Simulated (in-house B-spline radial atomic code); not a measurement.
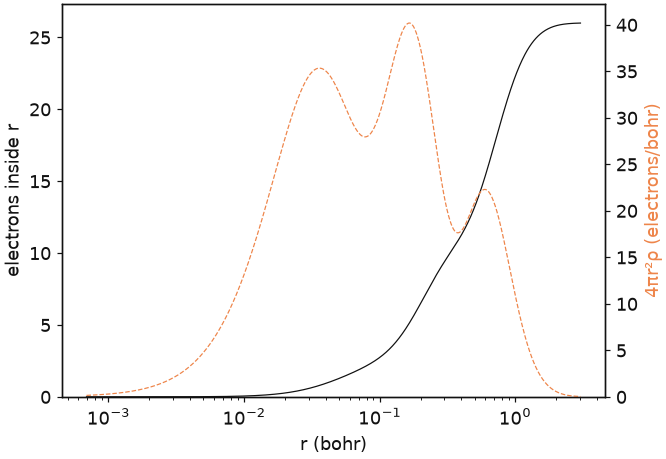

Cu³⁺ (Z = 29, 26 electrons) in the configuration [Ar] 3d8 (high spin). Method: scalar-relativistic (spin-free one-electron X2C) AM05, spin-polarised, spherical fractional occupations, Fermi nucleus, basis-set limit; computed with an in-house B-spline radial code. Radial functions and radii carry no picture-change correction.

The plot shows the number of electrons inside radius r (solid) and the radial density 4πr²ρ (dashed).

Describe it and give its main numbers.

Answer. The count levels off at 26 electrons. Half of them lie within 0.492 bohr, 90 % within 1.12 bohr and 99 % within 1.90 bohr. The radial density has minima at 0.078 and 0.38 bohr, where the count stands at 2.1 and 10.8; these part the shells that the density resolves.

The run behind this needed 0.15 s (wall time) on one thread (processor not recorded).
